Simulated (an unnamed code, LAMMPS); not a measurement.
# Site preference of a vacancy of O in Al2O3 with crystalline order left by the classical run (115 atoms), part 3 of 3

Aim: make a vacancy of O at several sites of Al2O3 with crystalline order left by the classical run (115 atoms), relax each, and compare their energies.

unnamed code; Kohn-Sham DFT, PBE, PAW (set soft_2), plane waves.

The cell: 46 Al and 69 O. The quench rate of 25 K/ps far exceeds what a furnace or splat quench reaches. The starting topology of bonds comes from the classical model. Only the Γ point is sampled, in a cell whose shortest periodic width is 11 Å.

So far. Step 7 (Vacancy of O, site O70): The relaxation converged after 11 steps, 0.291 eV below its start, with a largest force component of 0.039 eV/Å.

## (8) Vacancy of O, site O77

The site has 3 bonded neighbours (Al3) at 1.78 Å on average. 

Contents of input.yaml:

```yaml
crystal:
  lattice:
    - [10.62827, 0.0, 0.0]
    - [0.0, 10.62827, 0.0]
    - [0.0, 0.0, 10.62827]
  atoms:
    [... atom lines 1 to 73 left out ...]
    - { symbol: O, position: [0.66358, 0.23834, 0.82689] }
    - { symbol: O, position: [0.82689, 0.39372, 0.78935] }
    - { symbol: O, position: [0.33184, 0.15549, 0.41283] }
    - { symbol: O, position: [0.35796, 0.05988, 0.10613] }
    - { symbol: O, position: [0.99937, 0.13105, 0.46587] }
    - { symbol: O, position: [0.67683, 0.61075, 0.77815] }
    - { symbol: O, position: [0.6592, 0.15956, 0.43618] }
    [... atom lines 81 to 114 left out ...]
magnetization:
  spin_polarized: true
kpoints:
  mp_grid: { grid: [1, 1, 1] }
hamiltonian:
  xc: pbe
scf:
  occupations: { method: fermi_dirac, width: 0.025 }
  lower_state_search: "off"
output:
  forces: true
  eigenvalues: true
relax:
  f_tol: 0.05
  max_steps: 90
```

Command:

```
> dft run input.yaml --threads 4 --pin off --max-ram 8192MiB --backend cpu --events-out ev --progress --plain --runs-dir out
```

Numbers of over 12 decimals in the logs are rounded to 6 here.

Output:

```text
[...]
Crystal: 114 atoms, lattice volume = 1200.571 Å³
Basis set: ecut = 420 eV, 23583 PW (Γ), exchange–correlation on 144×144×144 points (8 copies of the dense FFT grid, shifted against one another)
Bands: 388, of which v1, the nominal top of the filled ones, is band 273 counted from 1 (272 counted from 0)
Symmetry: 1 space group operations
[...]
k-points: 1
[...]
Starting moments: Σ|m| = 1.8 μB on 3 of 114 sites
[...]
SCF iter   1: F=—  HF=-63523.517800 eV  |F-HF|=—  |Δ(HF+E_count)|=         —  Δρ=6.50e-2 (↑6.46e-2 ↓6.50e-2)  dr2=2.06e2  dr2_m=7.42e-2  M=0.000 μB ∫|m|=0.284 μB  β_m=0.30  ethr=3.10e-3  ⟨swp⟩=6.0  Hψ=3331  notcnv=0  defer=97
[...]
SCF iter  11: F=-63463.744231 eV  HF=-63463.744226 eV  |F-HF|=4.37e-6  |Δ(HF+E_count)|=   1.50e-5  Δρ=8.49e-6 (↑8.48e-6 ↓8.49e-6)  dr2=2.57e-6  dr2_m=2.95e-7  M=0.000 μB ∫|m|=0.001 μB  ethr=5.61e-9  ⟨swp⟩=16.0  Hψ=4662  notcnv=0
[...]
SCF 1 converged in 11 iterations: F = -63463.744231 eV  dr2 = 2.57e-6
[...]
relax step   1: F+E_penalty+E_count = -63463.74423083 eV  Δ(F+E_penalty+E_count) = +0.000e0 eV  max|allowed force component| = 2.503e0 eV/Å  Δτ_max = 0.0000 Å  (11 SCF iters, dr2 threshold 6.25e-5 eV, accepted)
[... from here on, the SCF cycles and remarks between the steps are left out ...]
relax step   2: F+E_penalty+E_count = -63464.24623237 eV  Δ(F+E_penalty+E_count) = -5.020e-1 eV  max|allowed force component| = 6.038e-1 eV/Å  Δτ_max = 0.1622 Å  (5 SCF iters, dr2 threshold 1.00e-4 eV, accepted)
relax step   3: F+E_penalty+E_count = -63464.33546364 eV  Δ(F+E_penalty+E_count) = -8.923e-2 eV  max|allowed force component| = 3.659e-1 eV/Å  Δτ_max = 0.0372 Å  (5 SCF iters, dr2 threshold 2.28e-5 eV, accepted)
relax step   4: F+E_penalty+E_count = -63464.30064245 eV  Δ(F+E_penalty+E_count) = +3.482e-2 eV  max|allowed force component| = 7.567e-1 eV/Å  Δτ_max = 0.2000 Å  (7 SCF iters, dr2 threshold 8.37e-6 eV, rejected (line search))
relax step   5: F+E_penalty+E_count = -63464.42239833 eV  Δ(F+E_penalty+E_count) = -8.693e-2 eV  max|allowed force component| = 2.076e-1 eV/Å  Δτ_max = 0.0978 Å  (9 SCF iters, accepted)
relax step   6: F+E_penalty+E_count = -63464.43883060 eV  Δ(F+E_penalty+E_count) = -1.643e-2 eV  max|allowed force component| = 1.212e-1 eV/Å  Δτ_max = 0.1000 Å  (6 SCF iters, dr2 threshold 1.39e-5 eV, accepted)
relax step   7: F+E_penalty+E_count = -63464.29199200 eV  Δ(F+E_penalty+E_count) = +1.468e-1 eV  max|allowed force component| = 6.718e-1 eV/Å  Δτ_max = 0.1500 Å  (8 SCF iters, dr2 threshold 4.73e-6 eV, rejected (line search))
relax step   8: F+E_penalty+E_count = -63464.44651123 eV  Δ(F+E_penalty+E_count) = -7.681e-3 eV  max|allowed force component| = 8.519e-2 eV/Å  Δτ_max = 0.0241 Å  (9 SCF iters, accepted)
relax step   9: F+E_penalty+E_count = -63464.44824081 eV  Δ(F+E_penalty+E_count) = -1.730e-3 eV  max|allowed force component| = 5.744e-2 eV/Å  Δτ_max = 0.0642 Å  (8 SCF iters, accepted)
relax step  10: F+E_penalty+E_count = -63464.37956802 eV  Δ(F+E_penalty+E_count) = +6.867e-2 eV  max|allowed force component| = 8.149e-1 eV/Å  Δτ_max = 0.1125 Å  (9 SCF iters, rejected (line search))
relax step  11: F+E_penalty+E_count = -63464.45118826 eV  Δ(F+E_penalty+E_count) = -2.947e-3 eV  max|allowed force component| = 2.834e-2 eV/Å  Δτ_max = 0.0373 Å  (9 SCF iters, accepted)
SCF converged after 9 iterations
Magnetization: 0.0000 μB (273.0000 up, 273.0000 down)
Absolute magnetization: 0.0000 μB (∫|ρ↑−ρ↓|, with the PAW one-centre terms)
[...]
Per-site moments (μB) at R_I (Å): [(2.3561986090327813e-10, 0.738892), (4.3981897587300753e-10, 0.745819), (3.095455533919178e-10, 0.709404), (-2.1292081532103617e-10, 0.692854), (-6.061001298901313e-11, [...]
Free energy (F): -63464.451188 eV
[...]
Internal energy: -63464.451188 eV  (E = F + TS)
E sigma→0 (E₀):  -63464.451188 eV
Fermi energy:    8.126147 eV
[...]
Σ components = -63464.451188   (vs F -63464.451188, Δ=0.00e0)
--- Forces (eV/Å), atoms counted from 1 ---
  atom   1  Al     0.00162458     0.00447606     0.00554166
  atom   2  Al     0.00514785    -0.00323921     0.00626753
  atom   3  Al     0.00818205    -0.00444721    -0.00096761
  atom   4  Al     0.01265232     0.00299837    -0.01499100
[...]
atom 114  O      0.00095779    -0.00498794    -0.00032401
  max |Σ_I F_I| component: 3.58e-4 eV/Å
--- Band table (eV) ---
[...]
--- Relaxed structure (11 steps of the walk, 8 accepted, 0 SCFs on fresh bases) ---
  F+E_penalty+E_count = -63464.45118826 eV   max|allowed force component| = 2.834e-2 eV/Å
  atoms:
    - { symbol: Al, position: [0.657376, 0.319805, 0.369848] }
    - { symbol: Al, position: [0.194873, 0.221680, 0.791596] }
    - { symbol: Al, position: [0.658640, 0.909188, 0.463916] }
    - { symbol: Al, position: [0.425639, 0.766845, 0.200560] }
[...]
- { symbol: O, position: [0.994325, 0.750923, 0.509900] }
```

Wall time 3.7 min (4 threads of Intel Xeon Platinum 8223CL at 3.00GHz (Skylake/Cascade Lake), shared host); peak memory 2.6 GiB.

The relaxation converged after 11 steps, 0.707 eV below its start, with a largest force component of 0.028 eV/Å.

The surroundings of the place of the removed atom, after relaxation: 10 atoms, nearest first, with positions taken from that point. Atoms keep their numbers of the cell before the removal, where the removed atom was number 77.

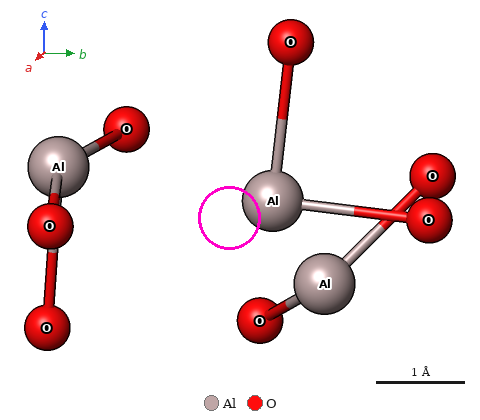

The atoms of the table, within 2.8 Å (arrows a, b, c point along x, y, z); some may hide others. A ring marks the centre wherever it is empty.

| atom | x | y | z | distance (Å) | bonds |
| --- | --- | --- | --- | --- | --- |
| Al33 | 1.16 | 0.74 | 0.46 | 1.45 | 3 |
| Al13 | -0.91 | 0.92 | -0.91 | 1.58 | 3 |
| Al12 | 0.02 | -1.98 | 0.51 | 2.04 | 5 |
| O58 | -1.78 | -1.56 | 0.60 | 2.44 | 3 |
| O101 | 1.80 | -1.70 | 0.19 | 2.49 | 3 |
| O50 | -0.15 | -2.14 | -1.40 | 2.56 | 4 |
| O61 | -1.78 | 1.99 | 0.20 | 2.68 | 3 |
| O75 | -2.17 | -0.09 | -1.64 | 2.72 | 4 |
| O106 | 1.20 | 0.96 | 2.32 | 2.78 | 4 |
| O68 | 1.13 | 2.55 | 0.31 | 2.81 | 3 |

The column of bonds counts only the pairs O-Al within 2.23 Å; other neighbours, such as metal atoms beside each other in a compound, aren't counted, and periodic images can show an atom twice.

The largest move is 0.25 Å, by Al33.

## (9) Vacancy of O, site O57

The site has 3 bonded neighbours (Al3) at 1.79 Å on average. 

Input and log are left out; they have the form of those shown for this kind of step.

The job ended after 3.5 min (4 threads of Intel Xeon Platinum 8223CL at 3.00GHz (Skylake/Cascade Lake), shared host; peak memory 2.6 GiB; 13 min of CPU time).

The relaxation converged after 11 steps, 0.340 eV below its start, with a largest force component of 0.016 eV/Å.

The surroundings of the place of the removed atom, after relaxation: 14 atoms, nearest first, with positions taken from that point. Atoms keep their numbers of the cell before the removal, where the removed atom was number 57.

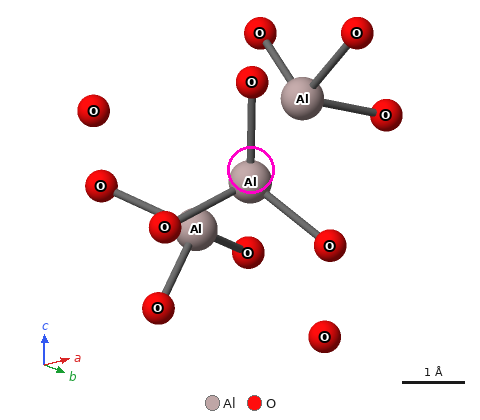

The atoms of the table, within 3.0 Å (arrows a, b, c point along x, y, z); some may hide others. A ring marks the centre wherever it is empty.

| atom | x | y | z | distance (Å) | bonds |
| --- | --- | --- | --- | --- | --- |
| Al9 | 0.45 | 0.72 | 1.32 | 1.57 | 3 |
| Al26 | -1.43 | 0.38 | -0.68 | 1.62 | 3 |
| Al28 | 0.98 | -1.21 | -0.68 | 1.70 | 3 |
| O71 | -1.66 | 2.05 | -0.60 | 2.70 | 2 |
| O47 | -1.48 | -0.46 | -2.23 | 2.71 | 3 |
| O68 | 1.66 | -2.08 | 0.68 | 2.75 | 3 |
| O99 | 2.00 | 0.17 | 2.04 | 2.86 | 3 |
| O85 | -2.84 | -0.35 | 0.11 | 2.86 | 3 |
| O86 | 2.19 | -0.59 | -1.81 | 2.90 | 3 |
| O61 | -1.20 | -2.63 | 0.53 | 2.94 | 3 |
| O92 | -0.69 | 0.98 | 2.69 | 2.95 | 3 |
| O51 | 0.81 | 2.46 | 1.43 | 2.95 | 3 |
| O114 | 0.50 | 1.42 | -2.56 | 2.97 | 3 |
| O112 | 0.29 | -2.52 | -1.68 | 3.04 | 3 |

The column of bonds counts only the pairs O-Al within 2.38 Å; other neighbours, such as metal atoms beside each other in a compound, aren't counted, and periodic images can show an atom twice.

The largest move is 0.28 Å, by O71.

## (10) Vacancy of O, site O76

The site has 3 bonded neighbours (Al3) at 1.80 Å on average. 

Input and log are left out; they have the form of those shown for this kind of step.

Run time: 3.4 min. Hardware: 4 threads of Intel Xeon Platinum 8223CL at 3.00GHz (Skylake/Cascade Lake), shared host; peak memory 2.7 GiB.

The relaxation converged after 11 steps, 0.240 eV below its start, with a largest force component of 0.017 eV/Å.

## (11) The sites compared

All these cells hold the same atoms, so their energies can be compared with no chemical potential.

| site | neighbours | mean distance (Å) | atoms within 6 Å | energy over the best site (eV) | before relaxation (eV) | gain on relaxing (eV) |
| --- | --- | --- | --- | --- | --- | --- |
| O48 | Al2 | 1.67 | 82 | 0.00 | 0.00 | 1.15 |
| O77 | Al3 | 1.78 | 92 | 0.79 | 0.35 | 0.71 |
| O76 | Al3 | 1.80 | 89 | 1.53 | 0.61 | 0.24 |
| O70 | Al3 | 1.82 | 87 | 1.69 | 0.83 | 0.29 |
| O96 | Al4 | 2.02 | 95 | 1.74 | 0.79 | 0.19 |
| O57 | Al3 | 1.79 | 84 | 1.77 | 0.95 | 0.34 |

Neighbours are those of the relaxed host within 2.49 Å (O-Al); other pairs aren't counted.

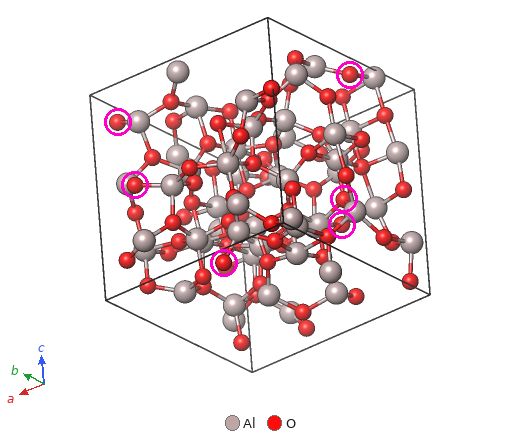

The relaxed cell with the tried sites ringed. Some periodic images of atoms are drawn too.

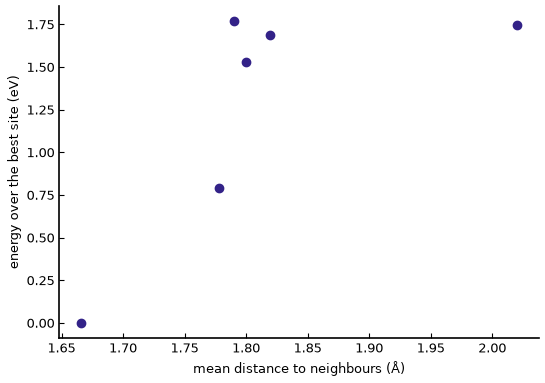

Site energy against the site's surroundings.

## (12) Findings

The cheapest site is O48 (2 neighbours, Al2); the dearest, O57 (3 neighbours, Al3), costs 1.8 eV more. By coordination the energies over the best site are 0.00 eV with 2 neighbours, 0.79 to 1.77 eV with 3 neighbours and 1.74 eV with 4 neighbours. Relaxation gains 0.19 to 1.2 eV and leaves the best site the same.

**Limits.** Defects are neutral and interact with their images. The reference ran with gaussian smearing of 0.05 eV, but 6 of the 6 defect cells with fermi-dirac smearing of 0.025 eV, spin polarised. In a disordered cell the relaxation can also rearrange atoms far from the site. In the spin-polarised runs the search for a state of lower energy was switched off. Only 6 of the 69 O sites were tried; unless symmetry makes the others alike to these, a cheaper one may exist. The stress is far from hydrostatic: its diagonal is 12.4, 10.3, 5.9 GPa, compression counted positive. The classical run held zero pressure, yet DFT finds 9.6 GPa in this frame, which points to a density or bond lengths far off those of this functional.

The DFT runs together took 25 min of wall time.

[Logs are printed without paths, hosts, clocks, repeated set-up lines and the standing remarks that a program may print on its own settings, such as how far it seeks lower states.]

[Hosts, paths, dates, database ids (printed as entryN), source tags and the programs' standing remarks are cut or masked in the printed files.]
